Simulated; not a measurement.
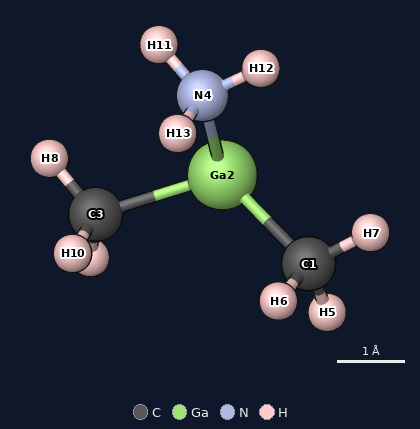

Fig. 1: The structure as given in the input (ball-and-stick view, seen at a tilt; atoms are numbered from 1 in the order of the input). Sticks mark near contacts. Bond lengths as drawn: C–Ga 2.01 Å, C–H 1.10 Å, Ga–N 2.21 Å and H–N 1.02 Å.

# Run report: C₂H₉GaN, single-point calculation

C₂H₉GaN, multiplicity 2, computed with RPA (PBE)/def2-SVP, UKS.

The geometry was optimised with PBE0/def2-SVP.

**The input**
```yaml
crystal:
  periodic: [false, false, false]
  atoms:
    - {symbol: C, position_ang: [-0.730311, 0.763810, -1.787423]}
    - {symbol: Ga, position_ang: [0.158629, -0.190289, -0.258423]}
    - {symbol: C, position_ang: [2.034120, 0.358952, 0.209772]}
    - {symbol: N, position_ang: [-0.870393, 0.876651, 1.382132]}
    - {symbol: H, position_ang: [-0.334689, 0.384260, -2.743324]}
    - {symbol: H, position_ang: [-0.524879, 1.848930, -1.754097]}
    - {symbol: H, position_ang: [-1.821778, 0.616025, -1.806753]}
    - {symbol: H, position_ang: [2.346866, 0.005955, 1.205311]}
    - {symbol: H, position_ang: [2.740034, -0.066475, -0.521676]}
    - {symbol: H, position_ang: [2.148194, 1.457441, 0.176480]}
    - {symbol: H, position_ang: [-0.556409, 0.541905, 2.292548]}
    - {symbol: H, position_ang: [-1.879522, 0.739321, 1.334118]}
    - {symbol: H, position_ang: [-0.692803, 1.881903, 1.344063]}
basis:
  gaussian:
    orbitals: def2-SVP
magnetization:
  spin_polarized: true
  initial_magnetization: 1
correlation:
  method: rpa
  frozen_orbitals: {C: 1, Ga: 9, H: 0, "N": 1}
hamiltonian:
  xc: pbe
```

Run on 8 threads of Arm Neoverse V1, 24 GiB of memory available, shared host.

Launched with:
```bash
dft run in.yaml --threads 8 --pin off --max-ram 17400MiB --events-out events.jsonl --progress --plain --runs-dir runs
```

**Output**
```
Functional definition: PBE
  name "PBE"
  parameter kappa = 0.804
  parameter beta = 0.06672455060314922
  exchange = pbe_x(kappa = kappa, mu = beta*pi^2/3)
  correlation = pbe_c(beta = beta)
1227 factors; integrals over basis functions are off by at most 1.3e-3 eV
mean field evaluation 1: about -56044.8763 eV, gradient 6.8e1 eV
mean field evaluation 2: about -56044.8678 eV, gradient 6.8e1 eV
mean field evaluation 4: about -56065.4027 eV, gradient 8.8e0 eV
mean field evaluation 8: about -56065.8657 eV, gradient 2.9e-1 eV
mean field evaluation 16: about -56065.8649 eV, gradient 3.7e-4 eV
mean field evaluation 32: about -56040.1540 eV, gradient 5.5e1 eV
mean field -56065.86490975 eV, -2060.3825326252 hartree, gradient 1.5e-6 eV, S^2 0.751108; 1 other end points of the search recorded, 0 dependent functions left out
12 core orbitals not correlated: weight in the atoms' cores, before any rotation towards them, 1.000 or more for the frozen orbitals, at most 0.000 for the correlated occupied ones
reference -56008.35952360 eV, -2058.2692486628 hartree; 18, 17 occupied and 89, 90 virtual orbitals, 1227 factors
Total energy: -56038.66073336 eV, -2059.3827975823 hartree
```

**Key numbers**

- outcome: converged
- total energy: −2059.382798 hartree
- SCF energy: −2060.382534 hartree
- correlation energy: −1.113549 hartree
- basis functions: 119
- ⟨S²⟩: 0.751
- SCF solution under orbital rotations: stable
- wall time: 2.6 s (CPU time 18 s)
- peak memory: 0.32 GiB
